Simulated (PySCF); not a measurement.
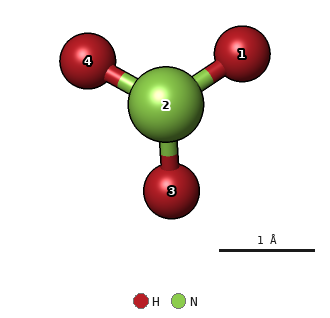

**Figure 1.** The structure (ball-and-stick view, seen on its broad side; atoms are numbered from 1 in the order of the input). Bond lengths as drawn: H–N 1.01 Å.

# NH3: frequency calculation

NH3, computed with RKS PBE0-D4/def2-TZVP, density fitting (PySCF 2.14.0).

The geometry comes from this level: PBE0-D4/def2-TZVP.

**The input**
```python
import json, numpy as np
from pyscf import gto, scf, dft, mp, cc
EV, BOHR = 27.211386245988, 0.529177210903
mol = gto.M(atom="""
H 0.198530 0.569687 1.675332
N -0.189178 -0.278004 1.279873
H -0.972373 -0.546632 1.862586
H 0.514406 -0.999770 1.376364
""", basis="def2-tzvp", charge=0, spin=0, max_memory=8670, verbose=0)
def mean_field(mol, dm=None):
    mf = dft.RKS(mol, xc="pbe0").density_fit()
    mf.conv_tol = 1e-9; mf.grids.level = 4
    mf.kernel(dm0=dm)
    if not mf.converged: mf = mf.newton().run(mf.mo_coeff, mf.mo_occ)
    assert mf.converged
    return mf
def d4(mol):
    from pyscf.dispersion.dftd4 import DFTD4Dispersion
    real = gto.M(atom=[(mol.atom_pure_symbol(i), mol.atom_coord(i)) for i in range(4)], unit='B', charge=mol.charge, spin=None, basis='def2-svp', verbose=0)
    r = DFTD4Dispersion(real, xc="pbe0", atm=True).get_dispersion(grad=True); return r["energy"], r["gradient"]
def energy_and_gradient(mol, dm=None):
    mf = mean_field(mol, dm); e, g = d4(mol)
    return mf, (mf.e_tot + e) * EV, (mf.nuc_grad_method().kernel()[:4] + g) * EV / BOHR
out = {}
from pyscf.hessian import thermo
mf = mean_field(mol); n = mol.natm; h = mf.Hessian().kernel(); x0 = mol.atom_coords()
for i in range(n):
    for a in range(3):
        g = []
        for s in (1, -1):
            x = x0.copy(); x[i, a] += s * 0.005; g.append(d4(mol.set_geom_(x, unit='B', inplace=False))[1])
        h[i, :, a, :] += (g[0] - g[1]) / 0.01
for i in range(n): h[i, i] -= h[i].sum(0)  # translational sum rule: the analytic Hessian lacks the grid's response
w = thermo.harmonic_analysis(mol, h, imaginary_freq=False)['freq_wavenumber']; r = w[w > 0] * 1.239842e-4; T = [298.15, 498.15, 698.15, 898.15]
print("Vibrations: " + " ".join(f"{a:.2f}" for a in w) + f" cm⁻¹, zero-point energy {r.sum() / 2:.6f} eV")
A = [r.sum() / 2 + 8.617333e-5 * t * np.log(1 - np.exp(-r / 8.617333e-5 / t)).sum() for t in T]
out.update(energy=(mf.e_tot + d4(mol)[0]) * EV, converged=True, hessian=(h.transpose(0, 2, 1, 3).reshape(3 * n, -1) * EV / BOHR**2).round(5).tolist(), temperatures=T, free_energy=A)
out['s2'] = mf.spin_square()[0]; out['nelec'] = mol.nelec
print(f"Total energy {out['energy']:.6f} eV, <S^2> {out['s2']:.4f}")
json.dump(out, open("out.json", "w"), default=float)
```

Launched with:
```bash
OMP_NUM_THREADS=4 python run.py
```

**The program's output**
```
Vibrations: 1030.84 1669.69 1669.81 3502.39 3631.38 3632.01 cm⁻¹, zero-point energy 0.938320 eV
Total energy -1537.809357 eV, <S^2> 0.0000
```

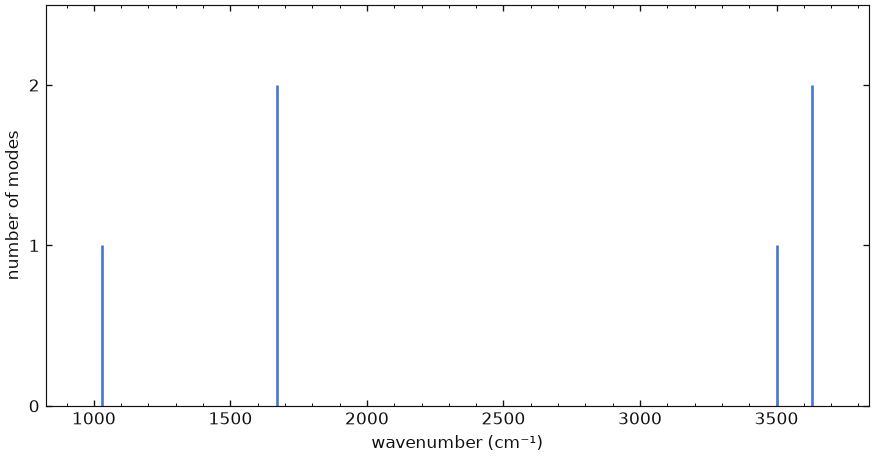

**Figure 2.** Harmonic vibrational wavenumbers from the force constants; neighbouring modes closer than 12 cm⁻¹ are counted in one stick. 6 modes from 1031 to 3632 cm⁻¹, none imaginary.

**Key numbers**

- outcome: converged
- total energy: −1537.8094 eV
- hardware: 4 threads of Intel Xeon @ 2.50GHz, 180 GiB of memory available, shared host
- wall time: 13 s (CPU time 39 s)
- peak memory: 0.72 GiB
